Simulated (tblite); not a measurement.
# Run report: C4H13NSi2, geometry relaxation (part 4 of 4)

The same run, continued: C4H13NSi2; GFN2-xTB geometry optimisation, gas phase (tblite 0.8.0). It belongs to a series of runs on one base structure; here: C replaced by Si.

Geometry of the input (Å):
```
N  -0.0362  2.0431  0.8076
Si -0.9365  0.9887  -0.3056
C  -1.6969  -0.5192  0.4336
C  -1.3212  -1.2885  -0.8094
C  -0.0630  -0.5098  -0.9276
C  0.9981  -1.0107  -0.0218
Si 2.2809  0.3564  0.2118
H  -0.5499  2.9792  0.8638
H  0.0309  1.6592  1.7669
H  -1.8107  1.6817  -1.2443
H  -2.8155  -0.4100  0.5467
H  -1.2952  -0.9170  1.3808
H  -1.1526  -2.3653  -0.4860
H  -2.0420  -1.2211  -1.6404
H  0.2725  -0.3232  -1.9841
H  1.5221  -1.8513  -0.5068
H  0.6454  -1.2798  0.9788
H  1.9127  1.5825  -0.4647
H  2.4584  0.5702  1.6684
H  3.5936  -0.1542  -0.2708
```

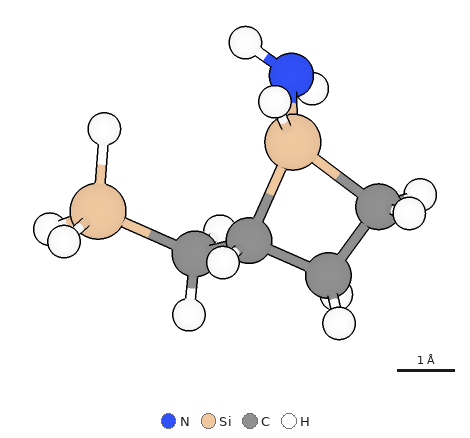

**Figure 1.** The geometry at step 181 of the log (ball-and-stick view, seen at a tilt).

Trajectory as extended XYZ, continued:
```
20
Properties=species:S:1:pos:R:3:forces:R:3 step=156 energy=-586.53352
N    -0.6124    1.8082    1.4178   -0.0150  -0.0440   0.0050
Si   -1.0808    1.0360   -0.0506    0.0170  -0.0250  -0.0260
C    -2.2500   -0.4496    0.1861   -0.0020  -0.0120  -0.0020
C    -1.2719   -1.3945   -0.5447    0.0030   0.0150  -0.0100
C    -0.0820   -0.4323   -0.7968    0.0110   0.0010   0.0030
C     1.2079   -0.8528   -0.0922   -0.0030  -0.0020   0.0010
Si    2.6026    0.4352   -0.1844    0.0220   0.0050  -0.0080
H     0.0569    2.5569    1.3557   -0.0050   0.0320   0.0300
H    -0.4011    1.2275    2.2153   -0.0070   0.0390  -0.0220
H    -1.4588    2.1028   -0.9771    0.0210   0.0040   0.0250
H    -3.2192   -0.3843   -0.3015   -0.0040  -0.0040   0.0120
H    -2.4301   -0.7413    1.2185   -0.0050  -0.0290  -0.0010
H    -0.9888   -2.2565    0.0626   -0.0020   0.0440  -0.0310
H    -1.6966   -1.7678   -1.4775    0.0240   0.0090   0.0330
H     0.1318   -0.3424   -1.8655   -0.0040  -0.0180   0.0260
H     1.5594   -1.7942   -0.5271   -0.0100  -0.0060  -0.0150
H     0.9885   -1.0735    0.9560   -0.0110   0.0250   0.0040
H     2.5810    1.1259   -1.4765    0.0020  -0.0180   0.0110
H     2.4592    1.4337    0.8843   -0.0190  -0.0060  -0.0280
H     3.8992   -0.2265   -0.0055   -0.0130  -0.0100  -0.0040
20
Properties=species:S:1:pos:R:3:forces:R:3 step=161 energy=-586.53693
N    -0.6240    1.7698    1.4525    0.0100   0.0580   0.0210
Si   -1.0849    1.0438   -0.0404    0.0130  -0.0040   0.0500
C    -2.2702   -0.4333    0.1675    0.0060  -0.0230   0.0010
C    -1.2656   -1.3846   -0.5167    0.0010  -0.0320  -0.0160
C    -0.0823   -0.4192   -0.7846   -0.0120  -0.0060  -0.0060
C     1.2217   -0.8417   -0.1092   -0.0030  -0.0080  -0.0140
Si    2.6219    0.4370   -0.2211    0.0020  -0.0310  -0.0180
H     0.0560    2.5129    1.4302   -0.0490  -0.0120   0.0080
H    -0.4449    1.1697    2.2421   -0.0030   0.0080   0.0000
H    -1.4550    2.1294   -0.9457    0.0340   0.0220   0.0100
H    -3.2169   -0.3668   -0.3639    0.0210  -0.0010   0.0200
H    -2.4976   -0.7250    1.1917    0.0020   0.0120  -0.0360
H    -0.9796   -2.2135    0.1309    0.0210  -0.0040  -0.0010
H    -1.6658   -1.8067   -1.4377   -0.0080  -0.0010  -0.0130
H     0.1124   -0.3317   -1.8561   -0.0080  -0.0010  -0.0120
H     1.5587   -1.7792   -0.5634    0.0040  -0.0210   0.0220
H     1.0267   -1.0681    0.9430   -0.0110   0.0150  -0.0110
H     2.6841    1.0268   -1.5599   -0.0080  -0.0070  -0.0030
H     2.3969    1.5045    0.7600    0.0170   0.0270  -0.0080
H     3.9033   -0.2133    0.0778   -0.0300   0.0090   0.0080
20
Properties=species:S:1:pos:R:3:forces:R:3 step=166 energy=-586.54225
N    -0.6656    1.7522    1.5171    0.0440  -0.0460   0.0030
Si   -1.0831    1.0487   -0.0021    0.0010   0.0170  -0.0190
C    -2.2863   -0.4259    0.1367    0.0160   0.0440  -0.0390
C    -1.2511   -1.3841   -0.4932   -0.0310   0.0210   0.0260
C    -0.0774   -0.4084   -0.7623    0.0120  -0.0030  -0.0190
C     1.2373   -0.8326   -0.1108   -0.0260  -0.0070   0.0030
Si    2.6415    0.4306   -0.2905   -0.0330   0.0270   0.0420
H     0.0573    2.4558    1.5204   -0.0760  -0.0430   0.0420
H    -0.5464    1.1329    2.3061    0.0090   0.0880  -0.0510
H    -1.4113    2.1647   -0.8952    0.0450  -0.0540   0.0620
H    -3.1919   -0.3330   -0.4587    0.0260  -0.0270  -0.0200
H    -2.6005   -0.7195    1.1358    0.0510  -0.0120   0.0070
H    -0.9576   -2.1757    0.1977   -0.0340  -0.0030  -0.0340
H    -1.6216   -1.8490   -1.4067    0.0040  -0.0220   0.0270
H     0.1095   -0.3167   -1.8353   -0.0580   0.0420  -0.0130
H     1.5517   -1.7832   -0.5545    0.0060  -0.0160   0.0410
H     1.0664   -1.0302    0.9515    0.0030  -0.0080  -0.0170
H     2.7335    0.9165   -1.6687    0.0040  -0.0100   0.0110
H     2.3832    1.5641    0.6087    0.0280   0.0130  -0.0460
H     3.9071   -0.1965    0.1009    0.0090   0.0010  -0.0070
20
Properties=species:S:1:pos:R:3:forces:R:3 step=171 energy=-586.55270
N    -0.7132    1.6874    1.5973   -0.0240   0.0430  -0.0590
Si   -1.0767    1.0556    0.0366    0.0050  -0.0100   0.0180
C    -2.3025   -0.4053    0.0881   -0.0340  -0.0390  -0.0350
C    -1.2364   -1.3752   -0.4616    0.0010  -0.0270  -0.0370
C    -0.0751   -0.3915   -0.7418    0.0290  -0.0210   0.0200
C     1.2502   -0.8122   -0.1139    0.0370  -0.0090   0.0210
Si    2.6654    0.4250   -0.3808    0.0350  -0.0690  -0.0750
H     0.0110    2.3801    1.6841    0.0020   0.0280  -0.0110
H    -0.6806    1.0595    2.3809    0.0110  -0.0840   0.0990
H    -1.3325    2.2192   -0.8077    0.0020   0.0170  -0.0200
H    -3.1525   -0.3119   -0.5854    0.0200   0.0210   0.0400
H    -2.6944   -0.7020    1.0584    0.0000   0.0230   0.0010
H    -0.9458   -2.1223    0.2781   -0.0380   0.0140   0.0070
H    -1.5642   -1.9029   -1.3575   -0.0210  -0.0100   0.0200
H     0.0715   -0.2843   -1.8192    0.0410   0.0140  -0.0090
H     1.5323   -1.7960   -0.5082    0.0300   0.0770  -0.0110
H     1.1121   -0.9535    0.9631   -0.0410   0.0070  -0.0260
H     2.8448    0.7285   -1.8061   -0.0220  -0.0310   0.0710
H     2.3788    1.6699    0.3386   -0.0110   0.0310   0.0010
H     3.9027   -0.1574    0.1540   -0.0190   0.0260  -0.0160
20
Properties=species:S:1:pos:R:3:forces:R:3 step=176 energy=-586.55626
N    -0.7404    1.6618    1.6312   -0.0200  -0.0070  -0.0100
Si   -1.0724    1.0585    0.0523    0.0090  -0.0190  -0.0110
C    -2.3066   -0.3960    0.0687   -0.0200   0.0050   0.0120
C    -1.2313   -1.3688   -0.4544   -0.0060  -0.0030  -0.0240
C    -0.0675   -0.3859   -0.7299   -0.0260   0.0090  -0.0160
C     1.2595   -0.8043   -0.1074   -0.0200  -0.0040   0.0010
Si    2.6737    0.4172   -0.4213    0.0370   0.0420   0.0550
H    -0.0104    2.3441    1.7451    0.0110   0.0330   0.0010
H    -0.7366    1.0221    2.4084    0.0100  -0.0280   0.0270
H    -1.2943    2.2339   -0.7850   -0.0060   0.0230  -0.0090
H    -3.1427   -0.3004   -0.6206    0.0150   0.0250   0.0260
H    -2.7164   -0.6881    1.0333   -0.0180   0.0130  -0.0130
H    -0.9539   -2.0989    0.3049    0.0090  -0.0270   0.0260
H    -1.5500   -1.9151   -1.3410    0.0010  -0.0180  -0.0290
H     0.0785   -0.2670   -1.8070    0.0090  -0.0140   0.0040
H     1.5369   -1.7918   -0.4900    0.0200   0.0000  -0.0160
H     1.1233   -0.9259    0.9704    0.0020  -0.0100   0.0210
H     2.8748    0.6430   -1.8534   -0.0170  -0.0170  -0.0070
H     2.3671    1.6993    0.2283    0.0050  -0.0160  -0.0290
H     3.9035   -0.1272    0.1646    0.0050   0.0110  -0.0110
20
Properties=species:S:1:pos:R:3:forces:R:3 step=181 energy=-586.55865
N    -0.7433    1.6356    1.6552   -0.0170  -0.0020  -0.0240
Si   -1.0695    1.0574    0.0651   -0.0130   0.0160   0.0010
C    -2.3110   -0.3905    0.0565    0.0150   0.0010  -0.0150
C    -1.2318   -1.3664   -0.4562    0.0080  -0.0160   0.0040
C    -0.0643   -0.3830   -0.7224   -0.0010  -0.0020   0.0060
C     1.2617   -0.7947   -0.0896   -0.0010   0.0070  -0.0060
Si    2.6790    0.4184   -0.4367   -0.0260  -0.0030  -0.0230
H    -0.0172    2.3200    1.7820    0.0100   0.0270   0.0040
H    -0.7407    0.9844    2.4231    0.0110  -0.0240   0.0170
H    -1.2900    2.2473   -0.7552    0.0090  -0.0050   0.0090
H    -3.1304   -0.2770   -0.6482   -0.0100   0.0050  -0.0210
H    -2.7488   -0.6880    1.0063    0.0070   0.0050   0.0160
H    -0.9633   -2.0947    0.3105    0.0070   0.0110  -0.0180
H    -1.5402   -1.9167   -1.3455    0.0030   0.0080   0.0100
H     0.0912   -0.2629   -1.7982   -0.0100  -0.0130   0.0180
H     1.5422   -1.7862   -0.4605    0.0000  -0.0020   0.0060
H     1.1242   -0.9005    0.9902    0.0090  -0.0120  -0.0050
H     2.8736    0.5608   -1.8818    0.0070  -0.0080   0.0080
H     2.3604    1.7346    0.1289    0.0020  -0.0010   0.0090
H     3.9130   -0.0871    0.1735   -0.0090   0.0090   0.0040
20
Properties=species:S:1:pos:R:3:forces:R:3 step=186 energy=-586.55934
N    -0.7518    1.6177    1.6696   -0.0010   0.0080  -0.0020
Si   -1.0702    1.0612    0.0706    0.0070  -0.0170  -0.0060
C    -2.3121   -0.3856    0.0471   -0.0150  -0.0120   0.0130
C    -1.2292   -1.3629   -0.4549   -0.0080   0.0110   0.0080
C    -0.0636   -0.3784   -0.7184    0.0120  -0.0030   0.0050
C     1.2620   -0.7883   -0.0845    0.0050  -0.0090   0.0010
Si    2.6787    0.4174   -0.4532    0.0120  -0.0070   0.0150
H    -0.0376    2.3126    1.8105   -0.0030   0.0100  -0.0010
H    -0.7376    0.9509    2.4241    0.0110  -0.0120   0.0170
H    -1.2793    2.2610   -0.7346    0.0010   0.0160  -0.0110
H    -3.1262   -0.2724   -0.6645    0.0020   0.0000  -0.0020
H    -2.7550   -0.6818    0.9956   -0.0060   0.0090  -0.0100
H    -0.9617   -2.0850    0.3168    0.0010  -0.0080   0.0020
H    -1.5327   -1.9187   -1.3418    0.0040  -0.0010  -0.0070
H     0.0916   -0.2589   -1.7938   -0.0020  -0.0020   0.0010
H     1.5409   -1.7846   -0.4440   -0.0110  -0.0010  -0.0060
H     1.1278   -0.8834    0.9969    0.0060  -0.0020  -0.0070
H     2.8976    0.5059   -1.8977   -0.0030   0.0070  -0.0190
H     2.3442    1.7481    0.0674    0.0100  -0.0020   0.0000
H     3.9090   -0.0640    0.1855   -0.0240   0.0170   0.0070
20
Properties=species:S:1:pos:R:3:forces:R:3 step=191 energy=-586.55997
N    -0.7507    1.6183    1.6725   -0.0030  -0.0120   0.0060
Si   -1.0703    1.0615    0.0734   -0.0070   0.0020   0.0010
C    -2.3139   -0.3857    0.0467    0.0080   0.0150  -0.0070
C    -1.2301   -1.3630   -0.4522    0.0070  -0.0020   0.0040
C    -0.0643   -0.3782   -0.7151   -0.0100  -0.0040  -0.0090
C     1.2639   -0.7920   -0.0898   -0.0070  -0.0080  -0.0070
Si    2.6791    0.4157   -0.4541    0.0060   0.0190  -0.0030
H    -0.0493    2.3263    1.8121   -0.0030   0.0070  -0.0070
H    -0.7143    0.9458    2.4217    0.0080   0.0000   0.0110
H    -1.2834    2.2639   -0.7298    0.0080  -0.0120   0.0020
H    -3.1233   -0.2698   -0.6694   -0.0070  -0.0020  -0.0080
H    -2.7630   -0.6805    0.9920   -0.0040  -0.0030   0.0060
H    -0.9619   -2.0841    0.3202   -0.0060  -0.0080   0.0110
H    -1.5290   -1.9211   -1.3399   -0.0060   0.0100   0.0110
H     0.0838   -0.2578   -1.7912    0.0180   0.0070  -0.0060
H     1.5371   -1.7856   -0.4591    0.0110  -0.0150  -0.0070
H     1.1375   -0.8960    0.9913   -0.0120   0.0030   0.0040
H     2.9106    0.4929   -1.8989    0.0010   0.0060   0.0140
H     2.3356    1.7489    0.0554    0.0030  -0.0030  -0.0110
H     3.9007   -0.0490    0.2111   -0.0040   0.0000  -0.0040
20
Properties=species:S:1:pos:R:3:forces:R:3 step=196 energy=-586.56046
N    -0.7449    1.6099    1.6765   -0.0100  -0.0030  -0.0020
Si   -1.0694    1.0604    0.0760    0.0030  -0.0070   0.0030
C    -2.3149   -0.3843    0.0452   -0.0020  -0.0040   0.0040
C    -1.2312   -1.3630   -0.4516   -0.0020   0.0000  -0.0060
C    -0.0654   -0.3791   -0.7171    0.0040   0.0010   0.0010
C     1.2630   -0.7946   -0.0936    0.0030   0.0050   0.0030
Si    2.6760    0.4184   -0.4529   -0.0090  -0.0110   0.0090
H    -0.0682    2.3416    1.8141    0.0060   0.0080  -0.0050
H    -0.6764    0.9333    2.4195    0.0050  -0.0070   0.0130
H    -1.2814    2.2672   -0.7198    0.0050  -0.0050  -0.0050
H    -3.1240   -0.2689   -0.6718    0.0050   0.0030  -0.0060
H    -2.7658   -0.6800    0.9895   -0.0030   0.0030   0.0060
H    -0.9648   -2.0842    0.3220    0.0010   0.0120  -0.0020
H    -1.5313   -1.9215   -1.3379   -0.0070  -0.0050  -0.0080
H     0.0851   -0.2555   -1.7929   -0.0090  -0.0070   0.0000
H     1.5398   -1.7864   -0.4674   -0.0030   0.0060   0.0050
H     1.1341   -0.9024    0.9869    0.0010  -0.0040  -0.0010
H     2.9258    0.4763   -1.8942    0.0100   0.0060  -0.0110
H     2.3213    1.7575    0.0292   -0.0050   0.0090   0.0030
H     3.8877   -0.0339    0.2374    0.0090   0.0010  -0.0030
20
Properties=species:S:1:pos:R:3:forces:R:3 step=201 energy=-586.56065
N    -0.7370    1.6153    1.6709    0.0030   0.0010   0.0000
Si   -1.0685    1.0576    0.0745    0.0010   0.0000  -0.0030
C    -2.3142   -0.3867    0.0503   -0.0020  -0.0020   0.0010
C    -1.2337   -1.3649   -0.4546   -0.0040   0.0000   0.0040
C    -0.0672   -0.3819   -0.7209   -0.0020  -0.0040   0.0010
C     1.2609   -0.7990   -0.0975   -0.0010   0.0000   0.0010
Si    2.6714    0.4209   -0.4422    0.0020   0.0030  -0.0040
H    -0.0635    2.3528    1.7960   -0.0060  -0.0060   0.0040
H    -0.6541    0.9426    2.4165    0.0030   0.0050  -0.0020
H    -1.2829    2.2599   -0.7276    0.0030  -0.0010  -0.0010
H    -3.1271   -0.2714   -0.6624   -0.0010   0.0080   0.0010
H    -2.7593   -0.6814    0.9980    0.0000  -0.0030  -0.0050
H    -0.9646   -2.0874    0.3165   -0.0010  -0.0050  -0.0030
H    -1.5391   -1.9203   -1.3414    0.0010   0.0010   0.0050
H     0.0823   -0.2589   -1.7968   -0.0020  -0.0020   0.0010
H     1.5406   -1.7872   -0.4779    0.0020   0.0010   0.0000
H     1.1296   -0.9162    0.9818   -0.0010   0.0010   0.0010
H     2.9236    0.4984   -1.8830    0.0040   0.0020   0.0020
H     2.3125    1.7544    0.0544    0.0000  -0.0030   0.0010
H     3.8852   -0.0359    0.2423    0.0000   0.0030  -0.0030
```

Summary:

```csv
quantity,value
outcome,converged
total energy,−586.5607 eV
hardware,"1 CPU thread, shared host"
wall time,6.1 s
peak memory,0.18 GiB
```
